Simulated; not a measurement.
# Run report: K₃Sc, geometry relaxation (part 1 of 2)

K₃Sc (P1, 8 atoms in the cell), computed with DFT r2SCAN, scalar-relativistic, plane waves, PAW.

The structure was made by swapping elements on the sites of another compound; it need not be a known phase. The run did not end well. It belongs to a series of runs on one base structure; here: Cu3Au (L1_2) type (Pm-3m, No. 221); cell x2, atoms moved at random (sigma 0.15 Å) and cell strained at random (1.5 %), then relaxed without symmetry. Figures and captions count atoms from 1; the log counts them from 0 in places.

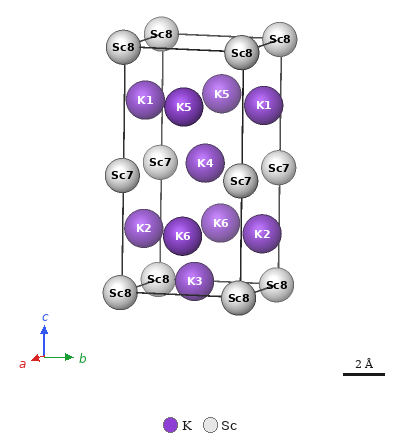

Fig. 1: The structure as given in the input (spheres-only view of the cell of the calculation, set on other vectors, seen slightly off an axis; atoms are numbered from 1 in the order of the input).

Input:
```yaml
crystal:
  lattice:
    - [-6.0740879899, -0.0257197677, -0.0309884127]
    - [-0.0309884127, 0.1256330288, -5.9335671335]
    - [-0.0514395355, -12.0328623416, 0.2512660575]
  atoms:
    - { symbol: K, position: [-0.0215079229, 0.51425781, 0.7565217868] }
    - { symbol: K, position: [-0.0094979714, 0.4738801803, 0.2311909552] }
    - { symbol: K, position: [0.5485679622, 0.4977795245, 1.0259988528] }
    - { symbol: K, position: [0.4801415838, 0.4704211173, 0.5081855077] }
    - { symbol: K, position: [0.4912831127, 1.0221146748, 0.7665166624] }
    - { symbol: K, position: [0.4866637224, 1.0235744333, 0.2398939338] }
    - { symbol: Sc, position: [0.0059307626, 0.0104152374, 0.4753034269] }
    - { symbol: Sc, position: [0.0184187506, -0.0124429776, -0.0036111256] }
basis:
  ecutwfc: 500
kpoints:
  mp_grid: { grid: [4, 4, 2] }
hamiltonian:
  xc: r2scan
scf:
  occupations: { method: gaussian, width: 0.1 }
output:
  forces: true
  stress: true
  eigenvalues: true
relax:
  adjacent_minimum: "off"
  f_tol: 0.015
  max_steps: 120
  cell: { stress_tol: 0.15 }
```

Run on 1 thread of Intel Xeon (Granite Rapids), 176 GiB of memory available, shared host.

Run as:
```bash
dft run input.yaml --threads 1 --pin off --max-ram 2560MiB --backend cpu --events-out ev --progress --plain --runs-dir out
```

What the program printed:
```
band count auto-derived: 47, from the close of a first SCF at 46 (N_el = 76.0; filled up to band 38; 46 by the electrons, moments and atoms)
Engine: dft, x86_64-unknown-linux-gnu
Pseudopotentials: kind: paw
Pseudopotential: K, paw, valence charge 9, recommended cutoff 500 eV (meta_gga), K.paw
Pseudopotential: Sc, paw, valence charge 11, recommended cutoff 500 eV (meta_gga), Sc.paw
Functional definition: r2SCAN
  parameter k0 = 0.174
  parameter k1 = 0.065
  parameter a1 = 4.9479
  exchange = r2scan_x(k0 = k0, k1 = k1, a1 = a1)
  correlation = r2scan_c
Crystal: 8 atoms, lattice volume = 433.465 Å³
Basis set: ecut = 500 eV, 11007 PW (Γ), exchange–correlation on 180×180×360 points (64 copies of the dense FFT grid, shifted against one another)
Bands: 46, of which v1, the nominal top of the filled ones, is band 38 counted from 1 (37 counted from 0)
Symmetry: 1 space group operations
Space group: P1 (ITA 1), of the structure as read, at distance tolerance 7.6e-5 Å
k-points: 20 of 32 (time reversal used)
Non-local potential: K, projectors of the file, l = 0: 3, l = 1: 2, l = 2: 2
Non-local potential: Sc, projectors of the file, l = 0: 3, l = 1: 2, l = 2: 3, l = 3: 1
PAW form: soft (Blöchl's): semilocal exchange-correlation on the pseudo side does not see the compensation charge
PAW frozen core: K, regenerated for the run's functional (the file was generated under x = pbe(κ = 0.804, μ = 0.2195149727645171), c = pbe(β = 0.06672455060314922))
PAW frozen core: Sc, regenerated for the run's functional (the file was generated under x = pbe(κ = 0.804, μ = 0.2195149727645171), c = pbe(β = 0.06672455060314922))
PAW one-centre angular grid: K, 302 points (default); XC on 160 Gauss nodes
PAW one-centre angular grid: Sc, 590 points (default); XC on 160 Gauss nodes
Initial density: superposition of atomic densities (neutral atoms: chi_scale 0, normalization atom), corrected by the library's trained network
Initial wavefunctions: pseudopotential atomic-orbital guess
Functional: x = r2scan, c = r2scan; τ floored in thin density (d = 2e-4 eV/Å³)
SCF iter   1: F=—  HF=-13530.420023 eV  |F-HF|=—  |Δ(HF+E_count)|=         —  Δρ=1.01e-2  dr2=9.14e-1  dr2_τ=1.50e-2  ethr=1.77e-3  ⟨swp⟩=7.8  Hψ=3389  notcnv=0
preconditioner: auto → Kerker (q_TF=auto, 2.041 Å⁻¹)  [metal: Δε(μ)=0.024 eV  Ē_g=1.413 eV  σ=0.100 eV  W_gap=0.13  n_scr=54 (ndim 8)  ℏωp=6.2 eV  f_vac=0.000  D(μ)=12.67/eV (n_scr^D=76)]
SCF iter   2: F=—  HF=-13530.389479 eV  |F-HF|=—  |Δ(HF+E_count)|=   3.05e-2  Δρ=8.42e-3  dr2=5.69e-1  dr2_τ=3.69e-2  ethr=1.20e-3  ⟨swp⟩=3.0  Hψ=1433  notcnv=0
SCF iter   3: F=—  HF=-13530.374944 eV  |F-HF|=—  |Δ(HF+E_count)|=   1.45e-2  Δρ=5.43e-3  dr2=4.47e-1  dr2_τ=6.19e-3  ethr=7.49e-4  ⟨swp⟩=3.0  Hψ=1297  notcnv=0
SCF iter   4: F=—  HF=-13530.374412 eV  |F-HF|=—  |Δ(HF+E_count)|=   5.31e-4  Δρ=3.29e-3  dr2=7.13e-2  dr2_τ=1.77e-3  ethr=5.89e-4  ⟨swp⟩=2.1  Hψ=1121  notcnv=0
SCF iter   5: F=—  HF=-13530.384938 eV  |F-HF|=—  |Δ(HF+E_count)|=   1.05e-2  Δρ=2.67e-3  dr2=5.19e-2  dr2_τ=5.52e-4  ethr=9.39e-5  ⟨swp⟩=1.6  Hψ=987  notcnv=0
SCF iter   6: F=—  HF=-13530.398185 eV  |F-HF|=—  |Δ(HF+E_count)|=   1.32e-2  Δρ=1.43e-3  dr2=4.02e-2  dr2_τ=5.83e-4  ethr=6.83e-5  ⟨swp⟩=2.4  Hψ=1655  notcnv=0
SCF iter   7: F=—  HF=-13530.398077 eV  |F-HF|=—  |Δ(HF+E_count)|=   1.08e-4  Δρ=1.15e-3  dr2=2.49e-2  dr2_τ=8.59e-5  ethr=5.28e-5  ⟨swp⟩=1.0  Hψ=960  notcnv=0
SCF iter   8: F=—  HF=-13530.397708 eV  |F-HF|=—  |Δ(HF+E_count)|=   3.70e-4  Δρ=1.31e-4  dr2=1.66e-4  dr2_τ=2.09e-5  ethr=3.28e-5  ⟨swp⟩=1.4  Hψ=938  notcnv=0
SCF iter   9: F=—  HF=-13530.397753 eV  |F-HF|=—  |Δ(HF+E_count)|=   4.55e-5  Δρ=1.36e-4  dr2=1.99e-4  dr2_τ=2.48e-6  ethr=2.18e-7  ⟨swp⟩=2.1  Hψ=1061  notcnv=0
SCF iter  10: F=—  HF=-13530.397766 eV  |F-HF|=—  |Δ(HF+E_count)|=   1.30e-5  Δρ=1.27e-4  dr2=3.45e-4  dr2_τ=5.01e-6  ethr=2.18e-7  ⟨swp⟩=2.0  Hψ=988  notcnv=0
SCF iter  11: F=—  HF=-13530.397761 eV  |F-HF|=—  |Δ(HF+E_count)|=   4.68e-6  Δρ=5.63e-5  dr2=6.57e-5  dr2_τ=9.31e-8  ethr=2.18e-7  ⟨swp⟩=1.1  Hψ=922  notcnv=0
SCF iter  12: F=—  HF=-13530.397668 eV  |F-HF|=—  |Δ(HF+E_count)|=   9.29e-5  Δρ=1.59e-5  dr2=3.90e-6  dr2_τ=1.15e-7  ethr=8.64e-8  ⟨swp⟩=1.6  Hψ=936  notcnv=0
SCF iter  13: F=—  HF=-13530.397669 eV  |F-HF|=—  |Δ(HF+E_count)|=   3.32e-7  Δρ=1.64e-5  dr2=4.06e-6  dr2_τ=3.85e-8  ethr=5.14e-9  ⟨swp⟩=1.9  Hψ=970  notcnv=0
SCF iter  14: F=—  HF=-13530.397669 eV  |F-HF|=—  |Δ(HF+E_count)|=   4.42e-8  Δρ=4.27e-6  dr2=3.64e-7  dr2_τ=1.33e-8  ethr=5.14e-9  ⟨swp⟩=2.0  Hψ=968  notcnv=0
SCF iter  15: F=—  HF=-13530.397669 eV  |F-HF|=—  |Δ(HF+E_count)|=   3.34e-8  Δρ=5.73e-6  dr2=5.81e-7  dr2_τ=4.27e-9  ethr=4.79e-10  ⟨swp⟩=1.9  Hψ=981  notcnv=0
SCF iter  16: F=—  HF=-13530.397669 eV  |F-HF|=—  |Δ(HF+E_count)|=   2.77e-9  Δρ=2.66e-6  dr2=1.12e-7  dr2_τ=2.17e-10  ethr=4.79e-10  ⟨swp⟩=1.0  Hψ=920  notcnv=0
SCF iter  17: F=-13530.397669 eV  HF=-13530.397669 eV  |F-HF|=6.98e-10  |Δ(HF+E_count)|=  3.27e-11  Δρ=2.77e-7  dr2=1.32e-9  dr2_τ=9.10e-11  ethr=1.32e-10  ⟨swp⟩=5.6  Hψ=2764  notcnv=0
SCF 1, on 46 bands, converged in 17 iterations: F = -13530.397669 eV; the run's SCF on all bands comes behind
  greatest PAW one-centre occupation: 0.998 electrons in one spin orbital (limit 2), on the Sc atom at site 7 (counted from 0), in its partial waves of l = 0
Bands: 47, of which v1, the nominal top of the filled ones, is band 38 counted from 1 (37 counted from 0)
Initial density: handed on by an earlier stage of this run
iter 1 solved again at ethr=5.58e-6 eV; its pass at ethr=3.10e-3 eV (dr2=4.24e-3 eV) is discarded
SCF iter   1: F=—  HF=-13530.397761 eV  |F-HF|=—  |Δ(HF+E_count)|=         —  Δρ=3.39e-6  dr2=2.24e-7  dr2_τ=1.63e-9  ethr=5.58e-6  ⟨swp⟩=4.0  Hψ=5801  notcnv=0
eigensolver tolerance schedule: the retry pair's looser diagonalisation over-reported the residual by 18913.00 of it (diagonalisation noise at an unbounded share of the residual, at the tolerance the schedule requests for it); recorded, not acted on — ethr = c·dr2/N_el stays at c = 1.0e-1
preconditioner: auto → Kerker (q_TF=auto, 2.041 Å⁻¹)  [metal: Δε(μ)=0.004 eV  Ē_g=1.338 eV  σ=0.100 eV  W_gap=0.02  n_scr=54 (ndim 8)  ℏωp=6.2 eV  f_vac=0.000  D(μ)=12.09/eV (n_scr^D=76)]
SCF iter   2: F=—  HF=-13530.397669 eV  |F-HF|=—  |Δ(HF+E_count)|=   9.20e-5  Δρ=1.37e-5  dr2=3.73e-6  dr2_τ=4.86e-8  ethr=2.95e-10  ⟨swp⟩=3.2  Hψ=1902  notcnv=0
SCF iter   3: F=-13530.397669 eV  HF=-13530.397669 eV  |F-HF|=2.22e-8  |Δ(HF+E_count)|=   7.34e-8  Δρ=1.21e-6  dr2=2.49e-8  dr2_τ=4.30e-10  ethr=1.32e-10  ⟨swp⟩=3.8  Hψ=3055  notcnv=0
SCF 2 converged in 3 iterations: F = -13530.397669 eV  dr2 = 2.49e-8
relax step   1: F+E_penalty+E_count = -13530.39766871 eV  Δ(F+E_penalty+E_count) = +0.000e0 eV  max|allowed force component| = 2.878e-1 eV/Å  Δτ_max = 0.0000 Å  P = +0.168 GPa  Ω = 433.465 Å³  (20 SCF iters, dr2 threshold 1.00e-7 eV, accepted)
Crystal: 8 atoms, lattice volume = 434.591 Å³
Basis set: ecut = 500 eV, 11047 PW (Γ), exchange–correlation on 180×180×360 points (64 copies of the dense FFT grid, shifted against one another)
Initial wavefunctions: those handed on with the density
iter 1 solved again at ethr=3.17e-4 eV; its pass at ethr=3.10e-3 eV (dr2=2.41e-1 eV) is discarded
SCF iter   1: F=—  HF=-13530.260991 eV  |F-HF|=—  |Δ(HF+E_count)|=         —  Δρ=3.62e-3  dr2=2.41e-1  dr2_τ=1.52e0  ethr=3.17e-4  ⟨swp⟩=1.0  Hψ=3971  notcnv=0
preconditioner: auto → Kerker (q_TF=auto, 2.040 Å⁻¹)  [metal: Δε(μ)=0.007 eV  Ē_g=1.355 eV  σ=0.100 eV  W_gap=0.04  n_scr=54 (ndim 8)  ℏωp=6.2 eV  f_vac=0.000  D(μ)=11.29/eV (n_scr^D=70)]
SCF iter   2: F=—  HF=-13530.555993 eV  |F-HF|=—  |Δ(HF+E_count)|=   2.95e-1  Δρ=1.08e-2  dr2=1.99e0  dr2_τ=3.27e-2  ethr=3.17e-4  ⟨swp⟩=3.5  Hψ=2317  notcnv=0  recentre
SCF iter   3: F=—  HF=-13530.516638 eV  |F-HF|=—  |Δ(HF+E_count)|=   3.94e-2  Δρ=2.60e-3  dr2=1.76e-1  dr2_τ=9.55e-4  ethr=3.17e-4  ⟨swp⟩=2.9  Hψ=1489  notcnv=0
SCF iter   4: F=—  HF=-13530.515022 eV  |F-HF|=—  |Δ(HF+E_count)|=   1.62e-3  Δρ=9.62e-4  dr2=1.59e-2  dr2_τ=1.76e-4  ethr=2.31e-4  ⟨swp⟩=1.0  Hψ=956  notcnv=0
SCF iter   5: F=—  HF=-13530.514992 eV  |F-HF|=—  |Δ(HF+E_count)|=   3.04e-5  Δρ=5.90e-4  dr2=3.92e-3  dr2_τ=4.14e-5  ethr=2.10e-5  ⟨swp⟩=1.1  Hψ=950  notcnv=0
SCF iter   6: F=—  HF=-13530.515147 eV  |F-HF|=—  |Δ(HF+E_count)|=   1.55e-4  Δρ=2.40e-4  dr2=6.86e-4  dr2_τ=1.32e-5  ethr=5.15e-6  ⟨swp⟩=2.0  Hψ=1551  notcnv=0
SCF iter   7: F=—  HF=-13530.515072 eV  |F-HF|=—  |Δ(HF+E_count)|=   7.49e-5  Δρ=1.24e-4  dr2=2.07e-4  dr2_τ=3.33e-6  ethr=9.03e-7  ⟨swp⟩=1.9  Hψ=982  notcnv=0
SCF iter   8: F=—  HF=-13530.515092 eV  |F-HF|=—  |Δ(HF+E_count)|=   1.95e-5  Δρ=5.08e-5  dr2=4.42e-5  dr2_τ=4.61e-7  ethr=2.72e-7  ⟨swp⟩=2.0  Hψ=1079  notcnv=0
SCF iter   9: F=—  HF=-13530.515099 eV  |F-HF|=—  |Δ(HF+E_count)|=   7.05e-6  Δρ=4.25e-5  dr2=4.30e-5  dr2_τ=4.39e-7  ethr=5.82e-8  ⟨swp⟩=2.2  Hψ=1200  notcnv=0
SCF iter  10: F=—  HF=-13530.515098 eV  |F-HF|=—  |Δ(HF+E_count)|=   2.62e-7  Δρ=1.57e-5  dr2=1.87e-6  dr2_τ=9.52e-8  ethr=5.66e-8  ⟨swp⟩=1.6  Hψ=962  notcnv=0
SCF iter  11: F=—  HF=-13530.515099 eV  |F-HF|=—  |Δ(HF+E_count)|=   1.12e-7  Δρ=9.68e-6  dr2=1.54e-6  dr2_τ=2.53e-8  ethr=1.05e-9  ⟨swp⟩=8.7  Hψ=3722  notcnv=0
SCF iter  12: F=-13530.515099 eV  HF=-13530.515099 eV  |F-HF|=4.60e-8  |Δ(HF+E_count)|=   3.84e-8  Δρ=2.42e-6  dr2=1.03e-7  dr2_τ=1.24e-9  ethr=1.05e-9  ⟨swp⟩=3.0  Hψ=2847  notcnv=0
SCF 3 converged in 12 iterations: F = -13530.515099 eV  dr2 = 1.03e-7
relax step   2: F+E_penalty+E_count = -13530.51509859 eV  Δ(F+E_penalty+E_count) = -1.174e-1 eV  max|allowed force component| = 2.157e-1 eV/Å  Δτ_max = 0.1003 Å  P = +0.100 GPa  Ω = 434.591 Å³  energy of the carried Pulay correction = -9.506e-5 eV  (12 SCF iters, dr2 threshold 8.00e-7 eV, accepted)
Crystal: 8 atoms, lattice volume = 434.634 Å³
Basis set: ecut = 500 eV, 11017 PW (Γ), exchange–correlation on 180×180×360 points (64 copies of the dense FFT grid, shifted against one another)
iter 1 solved again at ethr=1.85e-3 eV; its pass at ethr=3.10e-3 eV (dr2=1.41e0 eV) is discarded
SCF iter   1: F=—  HF=-13530.575092 eV  |F-HF|=—  |Δ(HF+E_count)|=         —  Δρ=8.18e-3  dr2=1.40e0  dr2_τ=5.91e0  ethr=1.85e-3  ⟨swp⟩=1.0  Hψ=4499  notcnv=0
preconditioner: auto → Kerker (q_TF=auto, 2.040 Å⁻¹)  [metal: Δε(μ)=0.009 eV  Ē_g=1.372 eV  σ=0.100 eV  W_gap=0.05  n_scr=54 (ndim 8)  ℏωp=6.2 eV  f_vac=0.000  D(μ)=11.00/eV (n_scr^D=62)]
SCF iter   2: F=—  HF=-13530.967538 eV  |F-HF|=—  |Δ(HF+E_count)|=   3.92e-1  Δρ=3.02e-2  dr2=1.67e1  dr2_τ=2.42e-1  ethr=1.84e-3  ⟨swp⟩=3.9  Hψ=2714  notcnv=0  recentre
SCF iter   3: F=—  HF=-13530.636039 eV  |F-HF|=—  |Δ(HF+E_count)|=   3.31e-1  Δρ=3.67e-3  dr2=1.87e-1  dr2_τ=2.53e-3  ethr=1.84e-3  ⟨swp⟩=4.5  Hψ=1856  notcnv=0  defer=3
SCF iter   4: F=—  HF=-13530.638211 eV  |F-HF|=—  |Δ(HF+E_count)|=   2.17e-3  Δρ=2.90e-3  dr2=1.79e-1  dr2_τ=2.21e-3  ethr=2.45e-4  ⟨swp⟩=2.1  Hψ=1117  notcnv=0  defer=3
SCF iter   5: F=—  HF=-13530.637965 eV  |F-HF|=—  |Δ(HF+E_count)|=   2.46e-4  Δρ=1.27e-3  dr2=3.28e-2  dr2_τ=4.42e-4  ethr=2.35e-4  ⟨swp⟩=1.0  Hψ=937  notcnv=0  defer=3
SCF iter   6: F=—  HF=-13530.640058 eV  |F-HF|=—  |Δ(HF+E_count)|=   2.09e-3  Δρ=5.35e-4  dr2=2.21e-3  dr2_τ=4.26e-5  ethr=4.31e-5  ⟨swp⟩=1.7  Hψ=958  notcnv=0  defer=3
SCF iter   7: F=—  HF=-13530.640409 eV  |F-HF|=—  |Δ(HF+E_count)|=   3.52e-4  Δρ=5.04e-4  dr2=4.02e-3  dr2_τ=6.11e-5  ethr=2.90e-6  ⟨swp⟩=2.0  Hψ=1581  notcnv=0  defer=3
SCF iter   8: F=—  HF=-13530.640473 eV  |F-HF|=—  |Δ(HF+E_count)|=   6.30e-5  Δρ=2.69e-4  dr2=1.32e-3  dr2_τ=1.52e-5  ethr=2.90e-6  ⟨swp⟩=1.8  Hψ=969  notcnv=0  defer=3
SCF iter   9: F=—  HF=-13530.640522 eV  |F-HF|=—  |Δ(HF+E_count)|=   4.96e-5  Δρ=2.82e-4  dr2=1.48e-3  dr2_τ=1.52e-5  ethr=1.74e-6  ⟨swp⟩=2.0  Hψ=1027  notcnv=0  defer=3
SCF iter  10: F=—  HF=-13530.640488 eV  |F-HF|=—  |Δ(HF+E_count)|=   3.41e-5  Δρ=6.01e-5  dr2=3.85e-5  dr2_τ=1.60e-6  ethr=1.74e-6  ⟨swp⟩=1.7  Hψ=958  notcnv=0  defer=3
SCF iter  11: F=—  HF=-13530.640394 eV  |F-HF|=—  |Δ(HF+E_count)|=   9.38e-5  Δρ=2.53e-5  dr2=9.30e-6  dr2_τ=1.90e-7  ethr=5.07e-8  ⟨swp⟩=2.1  Hψ=1115  notcnv=0  defer=3
SCF iter  12: F=—  HF=-13530.640394 eV  |F-HF|=—  |Δ(HF+E_count)|=   7.50e-8  Δρ=8.37e-6  dr2=1.26e-6  dr2_τ=2.02e-8  ethr=1.22e-8  ⟨swp⟩=2.0  Hψ=1060  notcnv=0  defer=3
SCF iter  13: F=-13530.640394 eV  HF=-13530.640394 eV  |F-HF|=4.42e-7  |Δ(HF+E_count)|=   1.45e-7  Δρ=5.39e-6  dr2=5.74e-7  dr2_τ=5.98e-9  ethr=1.05e-9  ⟨swp⟩=10.5  Hψ=3595  notcnv=0
SCF 4 converged in 13 iterations: F = -13530.640394 eV  dr2 = 5.74e-7
relax step   3: F+E_penalty+E_count = -13530.64039399 eV  Δ(F+E_penalty+E_count) = -1.253e-1 eV  max|allowed force component| = 8.897e-2 eV/Å  Δτ_max = 0.2000 Å  P = +0.046 GPa  Ω = 434.634 Å³  energy of the carried Pulay correction = -9.863e-5 eV  (13 SCF iters, dr2 threshold 8.00e-7 eV, accepted)
Crystal: 8 atoms, lattice volume = 436.516 Å³
Basis set: ecut = 500 eV, 11051 PW (Γ), exchange–correlation on 180×180×360 points (64 copies of the dense FFT grid, shifted against one another)
iter 1 solved again at ethr=2.62e-4 eV; its pass at ethr=3.10e-3 eV (dr2=1.99e-1 eV) is discarded
```

The r2SCAN cell relaxation behind this (8 atoms in its input) was stopped at its time limit after 6 min of wall time on one thread of Intel Xeon 6975P-C (Granite Rapids). The machine was shared, so the time is rough. The program was a development build.
